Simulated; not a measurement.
# 1T-SbTeI, 1 layers: how its atoms lie

1T-SbTeI, 1 layers; a = 4.190 Å in the plane. Cell and atoms were relaxed with LDA.

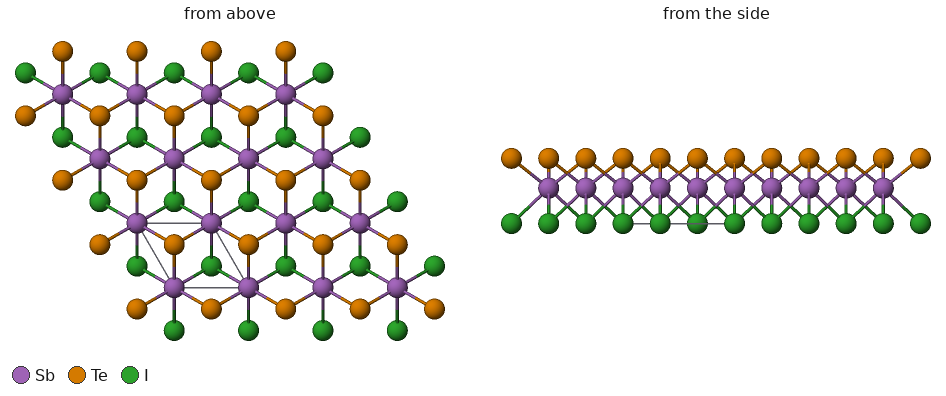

From bottom to top the planes hold I, Sb, Te, and the layer measures 3.68 Å from the lowest to the highest nuclei. Each Sb has three Te and three I neighbours, three at 2.94 Å and three at 3.14 Å, at the corners of a distorted octahedron. Seen from above, the upper and lower neighbours of Sb show at different places, turned by about 60°, which tells the octahedron from a prism.

Run time: 83 s on 2 threads of Intel Xeon Platinum 8488C (Sapphire Rapids), shared host (cell relaxation, LDA, SbTeI, 3 atoms, k-mesh 12×12×1, cutoff 420 eV).
